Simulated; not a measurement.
C$_{5}$H$_{5}$BrO (SMILES C=CC(=C)C(=O)Br)

Input file:

```
crystal:
  periodic: [false, false, false]
  atoms:
    - {symbol: C, position_ang: [-0.281584, -0.819648, -0.784903]}
    - {symbol: C, position_ang: [-0.999063, 0.285559, -0.537715]}
    - {symbol: C, position_ang: [-2.293407, 0.424133, 0.157864]}
    - {symbol: C, position_ang: [-2.854012, 1.642879, 0.302528]}
    - {symbol: C, position_ang: [-2.957345, -0.805619, 0.690365]}
    - {symbol: Br, position_ang: [-4.714519, -0.526474, 1.622697]}
    - {symbol: O, position_ang: [-2.552084, -1.917333, 0.617077]}
    - {symbol: H, position_ang: [-0.603975, -1.811941, -0.472613]}
    - {symbol: H, position_ang: [0.668182, -0.735624, -1.319096]}
    - {symbol: H, position_ang: [-0.603545, 1.246538, -0.885613]}
    - {symbol: H, position_ang: [-2.348165, 2.525892, -0.095954]}
    - {symbol: H, position_ang: [-3.807193, 1.783120, 0.810651]}
basis:
  gaussian: {orbitals: def2-SVPD}
hamiltonian: {xc: pbe0}
output: {forces: true, orbitals: {seedname: orbitals}}
```

Launched as:

```sh
dft run input.yaml --threads 4 --pin off --max-ram 7830MiB --events-out events.jsonl --progress --plain --runs-dir runs
```

Geometry: B3LYP-D3(BJ)/def2-SVP.

Theory: isolated molecule in a Gaussian basis; Kohn-Sham density functional theory, functional PBE0.

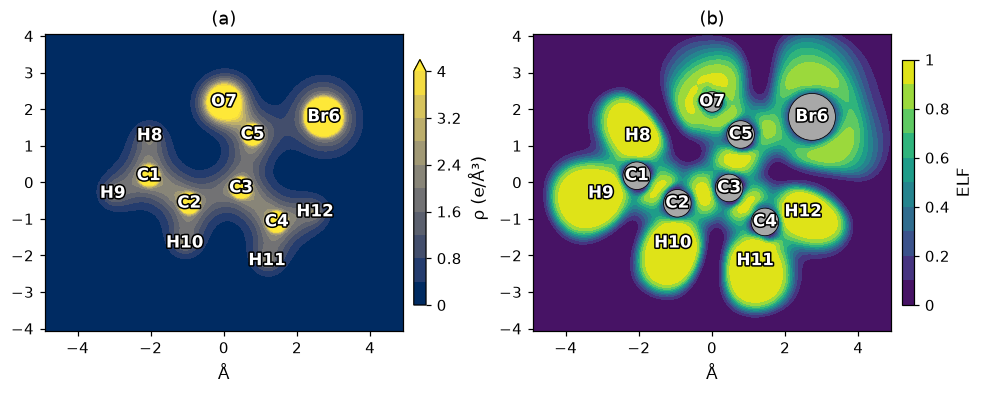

Figure 1. (a) electron density; (b) ELF on the molecular plane. Grey discs cover the atomic cores in the ELF map.

> What do the fields say about this system?

The section cuts through C, Br, O and H sites. C–O (1.19 Å): ρ at the midpoint is about 3.5 e/Å³; the ELF peaks at about 0.85 between the atoms (a short, multiple covalent bond). C–C (1.34 Å): ρ is about 2.3 e/Å³ halfway; the ELF peaks at about 0.95 between the atoms; a short, multiple covalent bond. C–Br (2.01 Å): ρ is about 0.94 e/Å³ halfway; the ELF peaks at about 0.85 between the atoms; a shared electron pair. C–H (1.09 Å): the density is about 2 e/Å³ at the midpoint; the ELF climbs to about 1 towards the hydrogen, as it does in any bond to H: a covalent bond by its length. C–C (1.48 Å): ρ is about 1.8 e/Å³ halfway; the ELF peaks at about 0.95 between the atoms (a covalent bond). The ELF also peaks beside Br6 and O7, away from the bonds: lone-pair regions.

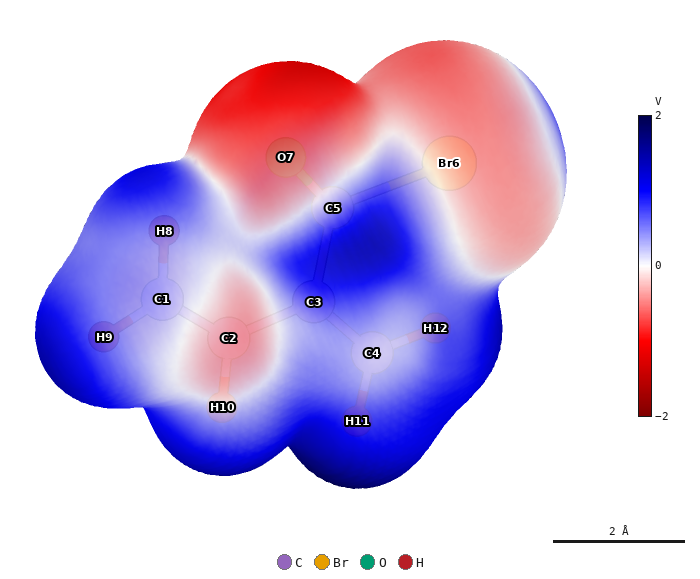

Figure 2. The molecular electrostatic potential painted on the density surface at 0.004 e/bohr³, seen at a tilt; the colour scale runs from red (negative) to blue (positive).

> Describe the electrostatic potential map.

The most negative region (about −1.2 V) lies over O7, the most positive (about +1.9 V) over H11. Br6 shows a σ-hole: about +0.9 V at the tip opposite its bond, against about −0.2 V on its flanks. O7 is a likely acceptor of a hydrogen bond.

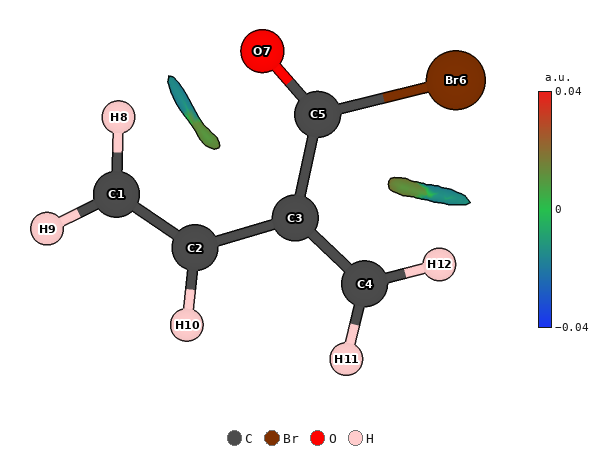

Figure 3. Non-covalent interaction (NCI) plot: the surface where the reduced density gradient is 0.5, for densities under 0.05 a.u., coloured by sign(λ₂)ρ; seen at a tilt.

> Which non-covalent interactions does the plot reveal?

Between H12 and C4 on one side and Br6 on the other: a weak contact, attractive (blue-green) on one side and crowded (olive to red) on the other; between H8 and C1 on one side and O7 on the other: a weak contact, attractive (blue-green) on one side and crowded (olive to red) on the other.

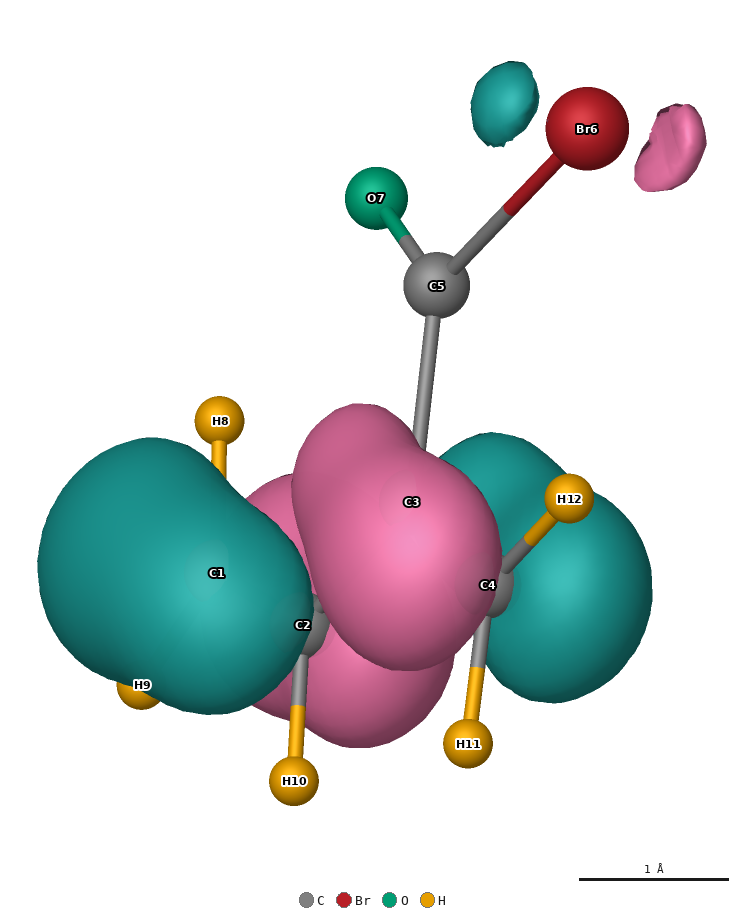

Figure 4. The HOMO at ±0.15 Å⁻³ᐟ² (teal and pink are the two phases), seen at an oblique angle.

> Describe this orbital and give its energy.

Its weight (Hirshfeld) is mainly on C1 (about 30 %), C2 (about 20 %), C4 (about 20 %), C3 (about 10 %) and Br6 (about 5 %); it changes sign across the molecular plane (π type); π-bonding across C1–C2 and C3–C4; π-antibonding (a node) across C2–C3. Its energy is −7.58 eV.

Run time: the run behind this (12 atoms in its input) took 6.6 s of wall time on 4 threads of Arm Neoverse V1. The host was shared, so the time is rough. The program was a development build.
